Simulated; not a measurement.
**Band-structure calculation, with input and output: HfB2**

System: HfB2 (slab, 15 atoms in the cell).
Method: DFT PBE, scalar-relativistic, plane waves, PAW, no spin polarisation.

It belongs to a series of runs on one base structure; here: bands of the relaxed slab. Figures and captions count atoms from 1; the log counts them from 0 in places.

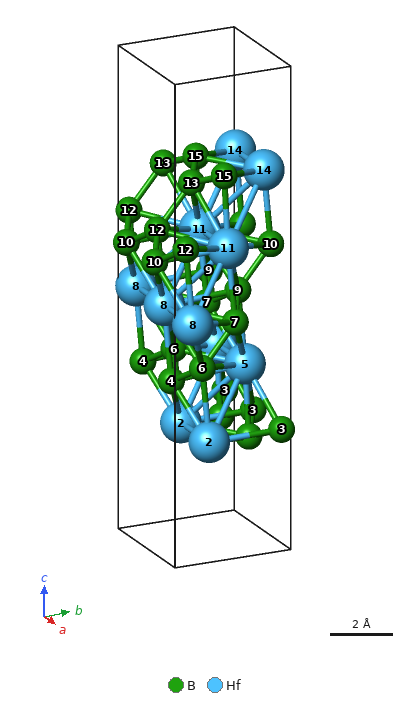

**Figure 1.** The input geometry (ball-and-stick view of the 2 × 1 repeat of the cell, with the vacuum cut short, seen slightly off an axis; atoms are numbered from 1 in the order of the input). Near neighbours in the crystal (not all of them lie inside the picture): B has 2 B at 1.77 Å and 4 Hf at 2.42 to 2.61 Å; Hf has 9 B at 2.43 to 2.61 Å and 4 Hf at 3.15 to 3.18 Å; B has 3 B at 1.77 to 1.89 Å and 5 Hf at 2.47 to 2.58 Å; B has 3 B at 1.81 to 1.89 Å and 6 Hf at 2.48 to 2.54 Å; Hf has 12 B at 2.42 to 2.58 Å and 6 Hf at 3.13 to 3.18 Å.

The input
```yaml
crystal:
  lattice:
    - [3.1451685375, 0.0, 0.0]
    - [-1.5725842687, 4.4247551565, 0.0]
    - [0.0, 0.0, 24.3017225128]
  atoms:
    - { symbol: B, position: [0.3929165888, 0.7862975671, 0.3132790183] }
    - { symbol: Hf, position: [0.6861623607, 0.3724924835, 0.3233633637] }
    - { symbol: B, position: [0.9640329078, 0.927993717, 0.3344807216] }
    - { symbol: B, position: [0.0951851021, 0.1904755397, 0.3959634198] }
    - { symbol: Hf, position: [0.3782124137, 0.756542268, 0.4128522599] }
    - { symbol: B, position: [0.65976107, 0.3195472269, 0.4251365703] }
    - { symbol: B, position: [0.7862683577, 0.5726297697, 0.4854610095] }
    - { symbol: Hf, position: [0.0684102414, 0.1368203439, 0.5000000734] }
    - { symbol: B, position: [0.3505526975, 0.7010120366, 0.5145392057] }
    - { symbol: B, position: [0.4770592841, 0.9540931037, 0.5748632622] }
    - { symbol: Hf, position: [0.7586081557, 0.5170988611, 0.5871476434] }
    - { symbol: B, position: [0.0416348659, 0.0831645758, 0.6040363757] }
    - { symbol: B, position: [0.1727874129, 0.3456472156, 0.665519282] }
    - { symbol: Hf, position: [0.4506579503, 0.9011482257, 0.6766367331] }
    - { symbol: B, position: [0.7439039225, 0.4873437276, 0.6867210614] }
basis:
  ecutwfc: 420
kpoints:
  mp_grid: { grid: [12, 8, 1] }
  band_path:
    path: [[0.5, 0, 0], [0, 0, 0], [0, 0.5, 0], [0.5, 0.5, 0], [0, 0, 0]]
    npoints: 12
hamiltonian:
  xc: pbe
scf:
  occupations: { method: gaussian, width: 0.1 }
  n_extra_bands: 36
output:
  forces: true
  eigenvalues: true
  populations: true
  fatbands: true
efield:
  axis: 3
  dipole_correction: true
  ramp_width: 0.04
```

Machine: 4 threads of AMD EPYC (Zen 3), 12 GiB of memory available, shared host.

Command:
```bash
dft run input.yaml --threads 4 --pin off --max-ram 10240MiB --backend cpu --events-out ev --progress --plain --runs-dir out
```

What the program printed
```
scf.n_extra_bands = 36 over 80 filled bands (N_el = 160.0): the run solves 116 bands
Engine: dft, x86_64-unknown-linux-gnu
Pseudopotentials: kind: paw
Pseudopotential: B, paw, valence charge 3, recommended cutoff 420 eV (normal), B.paw
Pseudopotential: Hf, paw, valence charge 26, recommended cutoff 420 eV (normal), Hf.paw
Functional definition: PBE
  parameter kappa = 0.804
  parameter beta = 0.06672455060314922
  exchange = pbe_x(kappa = kappa, mu = beta*pi^2/3)
  correlation = pbe_c(beta = beta)
Crystal: 15 atoms, lattice volume = 338.197 Å³
Basis set: ecut = 420 eV, 6607 PW (Γ), exchange–correlation on 48×64×360 points (8 copies of the dense FFT grid, shifted against one another)
Bands: 116, of which v1, the nominal top of the filled ones, is band 80 counted from 1 (79 counted from 0)
Symmetry: 1 space group operations
k-points: 50 of 96 (time reversal used)
Non-local potential: B, projectors of the file, l = 0: 2, l = 1: 2, l = 2: 1
Non-local potential: Hf, projectors of the file, l = 0: 3, l = 1: 2, l = 2: 2, l = 3: 3
PAW form: soft (Blöchl's): semilocal exchange-correlation on the pseudo side does not see the compensation charge
PAW one-centre angular grid: B, 110 points (default); XC on 64 Gauss nodes
PAW one-centre angular grid: Hf, 590 points (default); XC on 64 Gauss nodes
Initial density: superposition of atomic densities (neutral atoms: chi_scale 0, normalization atom), corrected by the library's trained network
Initial wavefunctions: pseudopotential atomic-orbital guess
Functional: x = pbe(κ = 0.804, μ = 0.2195149727645171), c = pbe(β = 0.06672455060314922)
SCF iter   1: F=—  HF=-80175.957526 eV  |F-HF|=—  |Δ(HF+E_count)|=         —  Δρ=3.88e-3  dr2=3.18e-1  ethr=1.77e-3  p=0.000 e·Å  D=1.79e-7 V/Å  ΔV_dip=-0.00 eV  dr2_dipole=8.56e-7  V_vac-E_F(+/−)=4.44/4.44 eV  ⟨swp⟩=6.7  Hψ=22633  notcnv=0  defer=911
efield: sawtooth ramp at fractional position 0.9800 (placed from the atoms, in the widest stretch of the axis that holds none; the zero of the levels goes with the place), width 0.0400; the density the first Hamiltonian is built on has a dipole p = 0.000 e·Å; the dipole correction subtracts the counter field D = 1.79e-7 V/Å, which shifts the + side's vacuum level by -0.00 eV against the − side's; the planar-averaged density in the ramp window peaks in size at 1.8e-5 e/Å³
preconditioner: auto → LDOS  [metal: Δε(μ)=0.026 eV  Ē_g=18.498 eV  σ=0.100 eV  W_gap=0.14  n_scr=84 (ndim 8)  ℏωp=24.7 eV  f_vac=0.502  D(μ)=4.26/eV (n_scr^D=16)  β→1.0]
SCF iter   2: F=—  HF=-80175.942351 eV  |F-HF|=—  |Δ(HF+E_count)|=   1.52e-2  Δρ=1.58e-3  dr2=1.11e-2  ethr=1.99e-4  p=0.000 e·Å  D=5.48e-6 V/Å  ΔV_dip=-0.00 eV  dr2_dipole=2.07e-6  V_vac-E_F(+/−)=4.26/4.26 eV  ⟨swp⟩=2.0  Hψ=7548  notcnv=0  defer=1467
SCF iter   3: F=—  HF=-80175.943541 eV  |F-HF|=—  |Δ(HF+E_count)|=   1.19e-3  Δρ=8.16e-4  dr2=5.58e-3  ethr=6.93e-6  p=0.000 e·Å  D=1.74e-6 V/Å  ΔV_dip=-0.00 eV  dr2_dipole=6.61e-8  V_vac-E_F(+/−)=4.24/4.25 eV  ⟨swp⟩=2.7  Hψ=9030  notcnv=0  defer=1467
SCF iter   4: F=—  HF=-80175.942642 eV  |F-HF|=—  |Δ(HF+E_count)|=   8.98e-4  Δρ=2.44e-4  dr2=7.12e-4  ethr=3.49e-6  p=0.000 e·Å  D=4.00e-6 V/Å  ΔV_dip=-0.00 eV  dr2_dipole=6.22e-8  V_vac-E_F(+/−)=4.24/4.24 eV  ⟨swp⟩=2.1  Hψ=7823  notcnv=0  defer=1467
SCF iter   5: F=—  HF=-80175.942565 eV  |F-HF|=—  |Δ(HF+E_count)|=   7.78e-5  Δρ=8.10e-5  dr2=4.03e-5  ethr=4.45e-7  p=0.000 e·Å  D=8.67e-7 V/Å  ΔV_dip=-0.00 eV  dr2_dipole=1.06e-10  V_vac-E_F(+/−)=4.24/4.24 eV  ⟨swp⟩=2.3  Hψ=8227  notcnv=0  defer=1467
SCF iter   6: F=—  HF=-80175.942378 eV  |F-HF|=—  |Δ(HF+E_count)|=   1.86e-4  Δρ=2.78e-5  dr2=4.32e-6  ethr=2.52e-8  p=0.000 e·Å  D=6.45e-7 V/Å  ΔV_dip=-0.00 eV  dr2_dipole=2.16e-9  V_vac-E_F(+/−)=4.24/4.24 eV  ⟨swp⟩=3.0  Hψ=9096  notcnv=0  defer=1464
SCF iter   7: F=—  HF=-80175.942381 eV  |F-HF|=—  |Δ(HF+E_count)|=   2.13e-6  Δρ=9.50e-6  dr2=3.67e-7  ethr=2.70e-9  p=0.000 e·Å  D=3.66e-7 V/Å  ΔV_dip=-0.00 eV  dr2_dipole=4.59e-10  V_vac-E_F(+/−)=4.23/4.23 eV  ⟨swp⟩=2.8  Hψ=9010  notcnv=0  defer=1460
SCF iter   8: F=-80175.942381 eV  HF=-80175.942381 eV  |F-HF|=3.50e-8  |Δ(HF+E_count)|=   3.37e-7  Δρ=3.13e-6  dr2=5.03e-8  ethr=6.25e-11  p=0.000 e·Å  D=2.15e-7 V/Å  ΔV_dip=-0.00 eV  dr2_dipole=1.53e-10  V_vac-E_F(+/−)=4.23/4.23 eV  ⟨swp⟩=17.4  Hψ=39173  notcnv=0
SCF 1 converged in 8 iterations: F = -80175.942381 eV  dr2 = 5.03e-8
  greatest PAW one-centre occupation: 0.998 electrons in one spin orbital (limit 2), on the Hf atom at site 13 (counted from 0), in its partial waves of l = 0
```

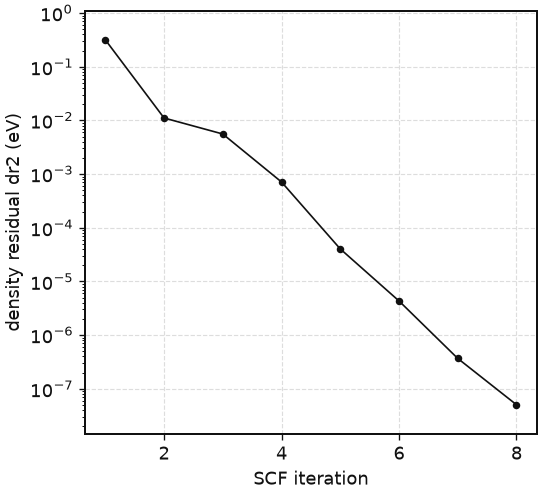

**Figure 2.** Convergence of the self-consistent field: density residual dr2 against the SCF iteration. The residual falls at every step.

```
NSCF: frozen V_eff on 49 k-points
efield: sawtooth ramp at fractional position 0.9800 (kept from the solve that this one continues, or follows in the run), width 0.0400; the density the first Hamiltonian is built on has a dipole p = 0.000 e·Å; the dipole correction subtracts the counter field D = 2.15e-7 V/Å, which shifts the + side's vacuum level by -0.00 eV against the − side's; the planar-averaged density in the ramp window peaks in size at 3.6e-7 e/Å³
SCF converged after 8 iterations
Free energy (F): -80175.942381 eV
Harris-Foulkes:  -80175.942381 eV  (|F-HF|=3.50e-8)
Internal energy: -80175.919829 eV  (E = F + TS)
E sigma→0 (E₀):  -80175.931105 eV
Entropy (-TS):   -0.022552 eV (-1.503 meV/atom)
Fermi energy:    6.514244 eV
Dipole field:    D = 0.000013 V/Å  (p = 0.000024 e·Å, saw-weighted, corrected)
Work function:   Φ+ = 4.2351 eV   Φ− = 4.2354 eV
Levels:          The Fermi level and band energies are counted from a zero that moves with the ramp; work functions are not
--- Per-component energies (eV) ---
  E_band       = -1532.658864
  E_kinetic    = 2610.365063
  E_local      = -241825.075124  (includes V_loc(G=0)·N_el)
  E_nonlocal   = -6108.107428
  E_hartree    = 119211.960593
  E_xc         = -1826.500445
  E_vxc        = -1719.809270  (∫ρ·V_xc dr)
  E_paw        = -35425.007814  (= ΣΔE_a)
  E_vpaw       = 7085.977592  (= ΣTr[D̂ρ^β])
  E_aug_tail   = -0.000035  (compensation charges beyond the density's cutoff)
  E_efield     = 0.000000  (sawtooth field / dipole correction)
  E_vefield    = 0.000000  (∫n·V_field dr)
  E_ewald      = 83186.445362
  E_smearing   = -0.022552  (= −TS)
  E_closure    = 0.000000  (closes the sum)
  Σ components = -80175.942381   (vs F -80175.942381, Δ=0.00e0)
--- Forces (eV/Å), atoms counted from 1 ---
  atom   1  B      0.00248043     0.00062962    -0.00259042
  atom   2  Hf    -0.00038368     0.00071043    -0.00053938
  atom   3  B     -0.00273720    -0.00044442     0.00602148
  atom   4  B      0.00026305     0.00163314     0.00191820
  atom   5  Hf     0.00049968    -0.00237895     0.00301706
  atom   6  B     -0.00043458     0.00402505    -0.00306521
  atom   7  B      0.00054699    -0.00111086    -0.00627395
  atom   8  Hf    -0.00000105     0.00002653    -0.00005363
  atom   9  B     -0.00054899     0.00104784     0.00617306
  atom  10  B      0.00042495    -0.00397926     0.00314310
  atom  11  Hf    -0.00049783     0.00233369    -0.00292924
  atom  12  B     -0.00025552    -0.00158505    -0.00184013
  atom  13  B      0.00273929     0.00043842    -0.00603621
  atom  14  Hf     0.00038392    -0.00068788     0.00049575
  atom  15  B     -0.00247876    -0.00066142     0.00254955
  max |Σ_I F_I| component: 9.98e-6 eV/Å
--- Band table (eV; the first three rows and the last of 50) ---
  k-point 0: bands = ["-55.1949", "-55.1949", "-54.9773", "-54.8762", "-54.8720", "-24.1615", "-24.1491", "-23.9865", "-23.9470", "-23.9214", "-23.8755", "-23.8211", "-23.8004", "-23.5995", "-23.5488", "-23.5478", "-23.4808", "-23.4107", "-23.3635", "-23.3375", "-6.4916", "-5.5814", "-5.2172", "-5.2170", "-5.2048", "-5.1992", "-5.1680", "-5.1680", "-5.1598", "-5.1580", "-5.1399", "-5.1399", "-5.1109", "-5.1059", "-5.0687", "-5.0686", "-4.9736", "-4.9567", "-4.9516", "-4.9398", "-4.9309", "-4.9271", "-4.8895", "-4.8880", "-4.8726", "-4.8674", "-4.8540", "-4.8515", "-4.8511", "-4.8432", "-4.8387", "-4.8320", "-4.8290", "-4.8220", "-4.8134", "-4.7837", "-4.7763", "-4.4237", "-3.5068", "-3.3243", "-0.1020", "0.8409", "1.6199", "2.0532", "2.2002", "2.3799", "2.4750", "2.9490", "2.9867", "3.3277", "3.6784", "3.7155", "4.0596", "4.1473", "4.2849", "4.5165", "4.5698", "5.1259", "5.2729", "6.3304", "6.3735", "8.0965", "8.1301", "9.2702", "9.3513", "9.3848", "9.4279", "10.4041", "10.5339", "10.5879", "10.7202", "10.8547", "10.9033", "11.3131", "11.4241", "11.7230", "11.8399", "11.8675", "12.0539", "12.0945", "12.3045", "12.3765", "12.4622", "12.4883", "12.7217", "12.7614", "12.9225", "13.0604", "13.1018", "13.2356", "13.3295", "13.6317", "13.7844", "13.7888", "14.0627", "14.5992"]
  k-point 1: bands = ["-55.1949", "-55.1949", "-54.9770", "-54.8762", "-54.8723", "-24.1650", "-24.1507", "-23.9951", "-23.9569", "-23.9417", "-23.8791", "-23.8092", "-23.7797", "-23.5985", "-23.5501", "-23.5488", "-23.4828", "-23.4079", "-23.3629", "-23.3354", "-6.3553", "-5.4664", "-5.2169", "-5.2167", "-5.2072", "-5.1987", "-5.1682", "-5.1681", "-5.1598", "-5.1569", "-5.1399", "-5.1399", "-5.1106", "-5.1050", "-5.0696", "-5.0696", "-4.9737", "-4.9563", "-4.9555", "-4.9403", "-4.9321", "-4.9273", "-4.8881", "-4.8833", "-4.8727", "-4.8654", "-4.8548", "-4.8516", "-4.8491", "-4.8428", "-4.8394", "-4.8324", "-4.8296", "-4.8219", "-4.8139", "-4.7837", "-4.7765", "-4.3343", "-3.4986", "-3.1802", "-0.4694", "0.8028", "1.0305", "1.8028", "2.1900", "2.3090", "2.9202", "3.0370", "3.0480", "3.4695", "3.7400", "3.8008", "4.1036", "4.1212", "4.2831", "4.4472", "4.6786", "4.9677", "5.6165", "6.3584", "6.6501", "8.0471", "8.2355", "8.9020", "9.0974", "9.4669", "9.7389", "10.0547", "10.2828", "10.2848", "10.5324", "10.7663", "10.8025", "10.9895", "11.0041", "11.0403", "11.1864", "11.4102", "11.8880", "11.9898", "12.0665", "12.1526", "12.2263", "12.6073", "12.7737", "12.8802", "12.9753", "13.2452", "13.5721", "13.8741", "13.8976", "13.9222", "14.1284", "14.1988", "14.4833", "14.5569"]
  k-point 2: bands = ["-55.1948", "-55.1948", "-54.9763", "-54.8763", "-54.8729", "-24.1725", "-24.1563", "-24.0124", "-24.0020", "-23.9442", "-23.8906", "-23.7947", "-23.7412", "-23.5959", "-23.5534", "-23.5511", "-23.4871", "-23.4013", "-23.3614", "-23.3303", "-5.9669", "-5.2408", "-5.2166", "-5.2153", "-5.2112", "-5.1717", "-5.1686", "-5.1685", "-5.1596", "-5.1399", "-5.1398", "-5.1291", "-5.1101", "-5.0791", "-5.0720", "-5.0720", "-4.9756", "-4.9589", "-4.9415", "-4.9381", "-4.9347", "-4.9273", "-4.8885", "-4.8771", "-4.8718", "-4.8612", "-4.8540", "-4.8512", "-4.8421", "-4.8412", "-4.8356", "-4.8332", "-4.8309", "-4.8214", "-4.8145", "-4.7838", "-4.7770", "-4.1309", "-3.4853", "-2.8561", "-1.0125", "0.0633", "0.3865", "1.3062", "2.1871", "2.6151", "2.6603", "3.2618", "3.3114", "3.5197", "3.7569", "3.8613", "4.0111", "4.3214", "4.4944", "4.6342", "4.9207", "5.3620", "5.8971", "6.4792", "7.2032", "7.8601", "8.4678", "8.4736", "8.8378", "9.1288", "9.3533", "9.4936", "9.7132", "9.7781", "9.8268", "10.1774", "10.3114", "10.5175", "10.9710", "10.9761", "11.1264", "11.1808", "11.3424", "11.4089", "11.7980", "12.1518", "12.1606", "12.3670", "12.6646", "12.7493", "12.9114", "13.3058", "13.6645", "13.8225", "14.1042", "14.1656", "14.5192", "14.7238", "14.8713", "15.1302"]
  k-point 49: bands = ["-55.1717", "-55.1717", "-54.9493", "-54.8528", "-54.8527", "-24.1178", "-24.0984", "-24.0803", "-24.0527", "-24.0032", "-23.9709", "-23.9228", "-23.8893", "-23.8399", "-23.7956", "-23.7299", "-23.6884", "-23.5758", "-23.5728", "-23.5027", "-5.2074", "-5.2074", "-5.2035", "-5.2035", "-5.1979", "-5.1976", "-5.1593", "-5.1592", "-5.1290", "-5.1290", "-5.1127", "-5.1127", "-5.0706", "-5.0705", "-4.9952", "-4.9690", "-4.9585", "-4.9510", "-4.9241", "-4.9191", "-4.8908", "-4.8838", "-4.8769", "-4.8697", "-4.8561", "-4.8505", "-4.8502", "-4.8490", "-4.8443", "-4.8253", "-4.8217", "-4.8205", "-4.8175", "-4.7861", "-4.7860", "-3.2927", "-3.1099", "-2.9648", "-2.4311", "-2.3233", "-1.3158", "-0.7987", "-0.6675", "-0.4518", "-0.3038", "1.3861", "1.6144", "2.1623", "2.5198", "2.6085", "3.0422", "3.2276", "3.6399", "4.0555", "4.1470", "4.1547", "4.5718", "4.6828", "5.6919", "5.7808", "6.9547", "7.2815", "8.4569", "9.0486", "9.4707", "9.5392", "10.4317", "10.4526", "10.8636", "10.9416", "11.4721", "11.5907", "11.6449", "11.8118", "12.1744", "12.3264", "12.6546", "12.9330", "12.9420", "13.1219", "13.3702", "13.5673", "13.8244", "14.0134", "14.0941", "14.1032", "14.1640", "14.1800", "14.5223", "14.6075", "14.7396", "14.8681", "15.0507", "15.4357", "15.5290", "15.6547"]
--- Löwdin populations: 15 sites ---
  site symbol       q [e]
     0      B      3.4136
     1     Hf     25.1391
     2      B      3.3702
     3      B      3.3468
     4     Hf     25.2791
     5      B      3.3577
     6      B      3.3360
     7     Hf     25.2997
     8      B      3.3360
     9      B      3.3577
    10     Hf     25.2791
    11      B      3.3468
    12      B      3.3702
    13     Hf     25.1391
    14      B      3.4136
  spilling = 0.001345 (of n_electrons = 160.000000)
```

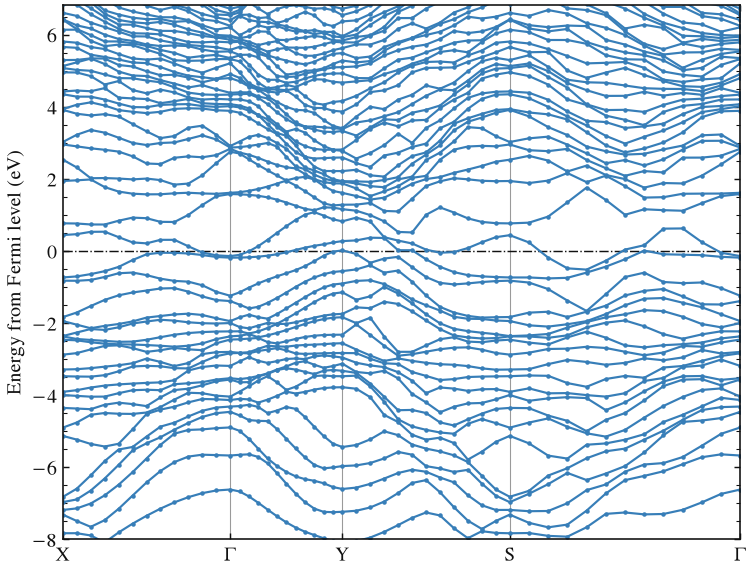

**Figure 3.** Band structure along X–Γ–Y–S–Γ, with energies from the Fermi level. Bands cross the Fermi level: a metal at this level of theory.

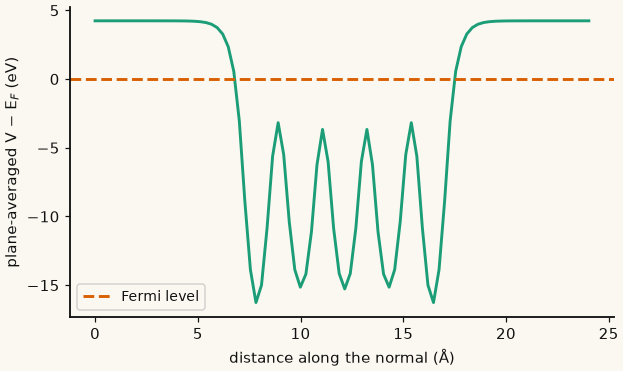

**Figure 4.** Plane average of the electrostatic potential energy of an electron across the cell, from the Fermi level. The vacuum level lies 4.24 eV above the Fermi level.

Key numbers

| quantity | value |
| --- | --- |
| outcome | converged |
| electrons treated | 160 |
| free energy | −80175.9424 eV |
| work function, top face | 4.24 eV |
| work function, bottom face | 4.24 eV |
| Fermi energy | 6.514 eV |
| gap on the k-point mesh | none (metallic) |
| work function (upper face) | 4.24 eV |
| largest force (length of the vector) | 0.007 eV/Å |
| wall time | 2.6 min (CPU time 10 min) |
| peak memory | 2.4 GiB |

Spin–orbit coupling is left out, which matters for Hf.
